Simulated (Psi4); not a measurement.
**Frequency calculation of CF2O**

CF2O, SMILES O=C(F)F, computed with M06-2X/6-31+G*, RKS (Psi4 1.11).

The geometry was optimised with M06-2X/6-31+G* (4 decimals).

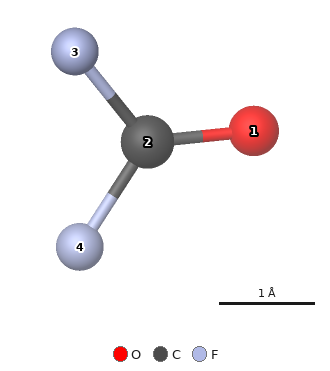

Figure 1. The structure as given in the input (ball-and-stick view, seen at a tilt; atoms are numbered from 1 in the order of the input). Bond lengths as drawn: C–F 1.32 Å and C–O 1.17 Å.

Results in brief

| quantity | value |
| --- | --- |
| outcome | converged |
| total energy | −312.917167 hartree |
| basis functions | 76 |
| HOMO | −12.32 eV |
| LUMO | 0.09 eV |
| dipole moment | 1.02 D |
| hardware | 1 thread of AMD EPYC (Zen 2), 12 GiB of memory available, shared host |
| wall time | 3.1 min |
| peak memory | 1.1 GiB |

Input file (run.py)
```python
import numpy as np
from ase.calculators.psi4 import Psi4
from ase.io import read
from ase.vibrations import Vibrations

mol = read('cf2o.sdf')
calc = Psi4(atoms=mol, method='m06-2x', basis='6-31+G*', memory='1600MB', num_threads=1, charge=0, multiplicity=1, label='cf2o')
mol.calc = calc

vib = Vibrations(mol, delta=0.01)
vib.run()
vib.summary()
```

File cf2o.sdf
```

     RDKit          3D

  4  3  0  0  0  0  0  0  0  0999 V2000
   -1.2490   -0.1582    0.1547 O   0  0  0  0  0  0  0  0  0  0  0  0
   -0.0931   -0.0118    0.0115 C   0  0  0  0  0  0  0  0  0  0  0  0
    0.8494   -0.8305    0.4266 F   0  0  0  0  0  0  0  0  0  0  0  0
    0.4912    1.0003   -0.5927 F   0  0  0  0  0  0  0  0  0  0  0  0
  2  1  2  0
  3  2  1  0
  4  2  1  0
M  END
$$$$
```

Run as:
```bash
python run.py
```

Output
```
gradient() will perform analytic gradient computation.

   => Loading Basis Set <=

    Name: 6-31+G*
    Role: ORBITAL
    Keyword: BASIS

         ---------------------------------------------------------
                                   SCF
                              RKS Reference
                        1 Threads,   1525 MiB Core
         ---------------------------------------------------------

  ==> Geometry <==

    Molecular point group: c1
    Full point group: C1

    Geometry (in Angstrom), charge = 0, multiplicity = 1:

       Center              X                  Y                   Z               Mass
    ------------   -----------------  -----------------  -----------------  -----------------
         O           -1.315287268425    -0.166593982704     0.160052753906    15.994914619570
         C           -0.159387268425    -0.020193982704     0.016852753906    12.000000000000
         F            0.783112731575    -0.838893982704     0.431952753906    18.998403162730
         F            0.424912731575     0.991906017296    -0.577347246094    18.998403162730

  Running in c1 symmetry.

  Rotational constants: A =      0.39462  B =      0.39077  C =      0.19634 [cm^-1]
  Rotational constants: A =  11830.26538  B =  11715.00366  C =   5886.18550 [MHz]
  Nuclear repulsion =  119.710903451569578

  Charge       = 0
  Multiplicity = 1
  Electrons    = 32
  Nalpha       = 16
  Nbeta        = 16

  ==> Algorithm <==

  SCF Algorithm Type is DF.
  DIIS enabled.
  MOM disabled.
  Fractional occupation disabled.
  Guess Type is SAD.
  Energy threshold   = 1.00e-08
  Density threshold  = 1.00e-08
  Integral threshold = 1.00e-12

  ==> Primary Basis <==

  Basis Set: 6-31+G*
    Blend: 6-31+G*
    Number of shells: 32
    Number of basis functions: 76
    Number of Cartesian functions: 76
    Spherical Harmonics?: false
    Max angular momentum: 2

  ==> DFT Potential <==

   => LibXC <=

    Version 7.1.2

   => Composite Functional: M06-2X <=

    Deriv               =              1
    GGA                 =           TRUE
    Meta                =           TRUE

    Exchange Hybrid     =           TRUE
    MP2 Hybrid          =          FALSE

   => Exchange Functionals <=

    1.0000   XC_HYB_MGGA_X_M06_2X

   => Exact (HF) Exchange <=

    0.5400               HF

   => Correlation Functionals <=

    1.0000   XC_MGGA_C_M06_2X

   => LibXC Density Thresholds  <==

    XC_MGGA_C_M06_2X:  1.00E-12
    XC_HYB_MGGA_X_M06_2X:  1.00E-15

   => Molecular Quadrature <=

    Radial Scheme          =       TREUTLER
    Pruning Scheme         =           NONE
    Nuclear Scheme         =       TREUTLER

    Blocking Scheme        =         OCTREE
    BS radius alpha        =              1
    Pruning alpha          =              1
    Radial Points          =             75
    Spherical Points       =            302
    Total Points           =          88408
    Total Blocks           =            728
    Max Points             =            255
    Max Functions          =             75
    Weights Tolerance      =       1.00E-15

   => Loading Basis Set <=

    Name: (6-31+G* AUX)
    Role: JKFIT
    Keyword: DF_BASIS_SCF

  ==> Integral Setup <==

  DFHelper Memory: AOs need 0.020 GiB; user supplied 0.669 GiB.
  SCF_SUBTYPE=INCORE selected. In-core MEM_DF algorithm will be used.
  Using in-core AOs.

  ==> MemDFJK: Density-Fitted J/K Matrices <==

    J tasked:                   Yes
    K tasked:                   Yes
    wK tasked:                   No
    Memory [MiB]:               685
    Algorithm:                 Core
    Schwarz Cutoff:           1E-12
    Mask sparsity (%):       0.1039
    Fitting Condition:        1E-10

   => Auxiliary Basis Set <=

  Basis Set: (6-31+G* AUX)
    Blend: HEAVY-AUG-CC-PVDZ-JKFIT
    Number of shells: 112
    Number of basis functions: 404
    Number of Cartesian functions: 404
    Spherical Harmonics?: false
    Max angular momentum: 3

  Cached 100.0% of DFT collocation blocks in 0.449 [GiB].

  Minimum eigenvalue in the overlap matrix is 2.7551311171E-03.
  Reciprocal condition number of the overlap matrix is 3.1844935601E-04.
    Using symmetric orthogonalization.

  ==> Pre-Iterations <==

  SCF Guess: Superposition of Atomic Densities via on-the-fly atomic UHF (no occupation information).

   -------------------------
    Irrep   Nso     Nmo
   -------------------------
     A         76      76
   -------------------------
    Total      76      76
   -------------------------

  ==> Iterations <==

                           Total Energy        Delta E     RMS |[F,P]|

   @DF-RKS iter SAD:  -312.52219144261989   -3.12522e+02   0.00000e+00
   @DF-RKS iter   1:  -312.77674570045514   -2.54554e-01   8.17538e-03 ADIIS/DIIS
   @DF-RKS iter   2:  -312.61376791060758    1.62978e-01   1.22212e-02 ADIIS/DIIS
   @DF-RKS iter   3:  -312.91444630249435   -3.00678e-01   1.17473e-03 ADIIS/DIIS
   @DF-RKS iter   4:  -312.91674813241275   -2.30183e-03   4.36915e-04 ADIIS/DIIS
   @DF-RKS iter   5:  -312.91711076833525   -3.62636e-04   8.98692e-05 DIIS
   @DF-RKS iter   6:  -312.91713304083731   -2.22725e-05   2.84443e-05 DIIS
   @DF-RKS iter   7:  -312.91713574353014   -2.70269e-06   4.43918e-06 DIIS
   @DF-RKS iter   8:  -312.91713586923618   -1.25706e-07   1.48278e-06 DIIS
   @DF-RKS iter   9:  -312.91713587380997   -4.57379e-09   7.06729e-07 DIIS
   @DF-RKS iter  10:  -312.91713587492711   -1.11714e-09   6.80031e-08 DIIS
   @DF-RKS iter  11:  -312.91713587494701   -1.98952e-11   7.96378e-09 DIIS
  Energy and wave function converged.

  ==> Post-Iterations <==

   Electrons on quadrature grid:
      Ntotal   =   31.9999941146 ; deviation = -5.885e-06

    Orbital Energies [Eh]
    ---------------------

    Doubly Occupied:

       1A    -25.352649     2A    -25.351176     3A    -19.712110
       4A    -10.833144     5A     -1.499421     6A     -1.424061
       7A     -1.253311     8A     -0.809404     9A     -0.732017
      10A     -0.688203    11A     -0.661197    12A     -0.588870
      13A     -0.576975    14A     -0.568799    15A     -0.488843
      16A     -0.452356

    Virtual:

      17A      0.003456    18A      0.019939    19A      0.046254
      20A      0.050967    21A      0.052217    22A      0.177015
      23A      0.197797    24A      0.206832    25A      0.222614
      26A      0.235914    27A      0.253968    28A      0.302399
      29A      0.310837    30A      0.311872    31A      0.319026
      32A      0.331814    33A      0.347477    34A      0.363601
      35A      0.411964    36A      0.557143    37A      0.716269
      38A      0.796040    39A      0.849352    40A      1.014122
      41A      1.227018    42A      1.243421    43A      1.300677
      44A      1.315027    45A      1.387132    46A      1.445545
      47A      1.568311    48A      1.615940    49A      1.621367
      50A      1.639781    51A      1.661253    52A      1.677813
      53A      1.729236    54A      1.788461    55A      1.814753
      56A      1.820964    57A      1.821362    58A      1.868017
      59A      1.926174    60A      1.943735    61A      1.985813
      62A      2.075365    63A      2.128701    64A      2.187284
      65A      2.254952    66A      2.573288    67A      2.753887
      68A      2.943204    69A      3.079028    70A      3.129181
      71A      3.179961    72A      3.255252    73A      4.199440
      74A      4.504653    75A      5.228235    76A      5.371431

    Final Occupation by Irrep:
              A
    DOCC [    16 ]
    NA   [    16 ]
    NB   [    16 ]

  @DF-RKS Final Energy:  -312.91713587494701

   => Energetics <=

    Nuclear Repulsion Energy =            119.7109034515695782
    One-Electron Energy =                -669.4114812384372044
    Two-Electron Energy =                 253.4793544489527903
    DFT Exchange-Correlation Energy =     -16.6959125370322177
    Empirical Dispersion Energy =           0.0000000000000000
    VV10 Nonlocal Energy =                  0.0000000000000000
    Total Energy =                       -312.9171358749470073

Computation Completed

Properties will be evaluated at   0.000000,   0.000000,   0.000000 [a0]

Properties computed using the SCF density matrix

 Multipole Moments:

 ------------------------------------------------------------------------------------
     Multipole            Electronic (a.u.)      Nuclear  (a.u.)        Total (a.u.)
 ------------------------------------------------------------------------------------

 L = 1.  Multiply by 2.5417464519 to convert [e a0] to [Debye]
 Dipole X            :          1.5451139           -1.1459159            0.3991980
 Dipole Y            :          0.2016210           -0.1451450            0.0564759
 Dipole Z            :         -0.1934478            0.1379276           -0.0555202
 Magnitude           :                                                    0.4069779

 ------------------------------------------------------------------------------------

	total time  =          6 seconds =       0.10 minutes

         ------------------------------------------------------------
                                   SCF GRAD
         ------------------------------------------------------------

  ==> Geometry <==

    Molecular point group: c1
    Full point group: C1

    Geometry (in Angstrom), charge = 0, multiplicity = 1:

       Center              X                  Y                   Z               Mass
    ------------   -----------------  -----------------  -----------------  -----------------
         O           -1.315287268425    -0.166593982704     0.160052753906    15.994914619570
         C           -0.159387268425    -0.020193982704     0.016852753906    12.000000000000
         F            0.783112731575    -0.838893982704     0.431952753906    18.998403162730
         F            0.424912731575     0.991906017296    -0.577347246094    18.998403162730

  Nuclear repulsion =  119.710903451569578

  ==> Basis Set <==

  Basis Set: 6-31+G*
    Blend: 6-31+G*
    Number of shells: 32
    Number of basis functions: 76
    Number of Cartesian functions: 76
    Spherical Harmonics?: false
    Max angular momentum: 2

  ==> DFJKGrad: Density-Fitted SCF Gradients <==

    Gradient:                    1
    J tasked:                  Yes
    K tasked:                  Yes
    wK tasked:                  No
    Integrals threads:           1
    Memory [MiB]:             1144
    Schwarz Cutoff:          1E-12
    Fitting Condition:       1E-10

   => Auxiliary Basis Set <=

  Basis Set: (6-31+G* AUX)
    Blend: HEAVY-AUG-CC-PVDZ-JKFIT
    Number of shells: 112
    Number of basis functions: 404
    Number of Cartesian functions: 404
    Spherical Harmonics?: false
    Max angular momentum: 3

  ==> DFT Potential <==

   => LibXC <=

    Version 7.1.2

   => Composite Functional: M06-2X <=

    Deriv               =              1
    GGA                 =           TRUE
    Meta                =           TRUE

    Exchange Hybrid     =           TRUE
    MP2 Hybrid          =          FALSE

   => Exchange Functionals <=

    1.0000   XC_HYB_MGGA_X_M06_2X

   => Exact (HF) Exchange <=

    0.5400               HF

   => Correlation Functionals <=

    1.0000   XC_MGGA_C_M06_2X

   => LibXC Density Thresholds  <==

    XC_MGGA_C_M06_2X:  1.00E-12
    XC_HYB_MGGA_X_M06_2X:  1.00E-15

   => Molecular Quadrature <=

    Radial Scheme          =       TREUTLER
    Pruning Scheme         =           NONE
    Nuclear Scheme         =       TREUTLER

    Blocking Scheme        =         OCTREE
    BS radius alpha        =              1
    Pruning alpha          =              1
    Radial Points          =             75
    Spherical Points       =            302
    Total Points           =          88408
    Total Blocks           =            728
    Max Points             =            255
    Max Functions          =             75
    Weights Tolerance      =       1.00E-15

  -Total Gradient:
     Atom            X                  Y                   Z
    ------   -----------------  -----------------  -----------------
       1        0.000277931288     0.000396509708     0.000279391910
       2        0.001021689381     0.001807532604    -0.002356215275
       3        0.000053023805     0.000973431401    -0.000151487463
       4       -0.001656691515    -0.003256497700     0.002302916743

	total time  =          1 seconds =       0.02 minutes
```

Standard output
```
---------------------
  #    meV     cm^-1
---------------------
  0   15.5i    124.9i
  1    7.7i     61.9i
  2    3.9i     31.6i
  3    1.3i     10.5i
  4    1.0       8.1
  5    7.1      56.9
  6   71.9     580.3
  7   80.6     650.5
  8   97.2     784.4
  9  124.9    1007.3
 10  162.3    1309.0
 11  252.8    2039.1
---------------------
Zero-point energy: 0.399 eV
```

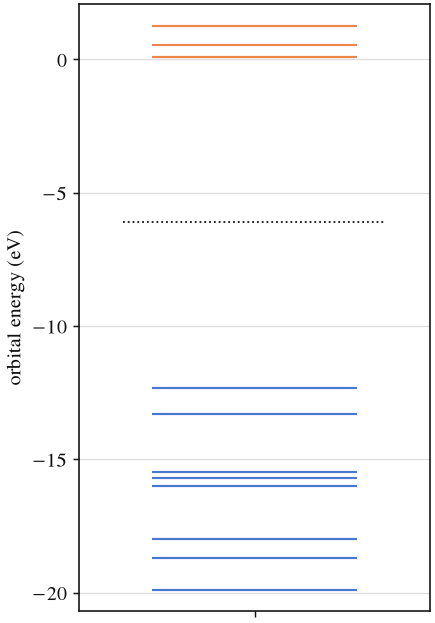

Figure 2. Orbital energies near the frontier; the dotted line parts filled from empty levels, and levels within 0.02 eV of each other stand side by side. Highest filled −12.32 eV, lowest empty 0.09 eV, 12.41 eV apart.
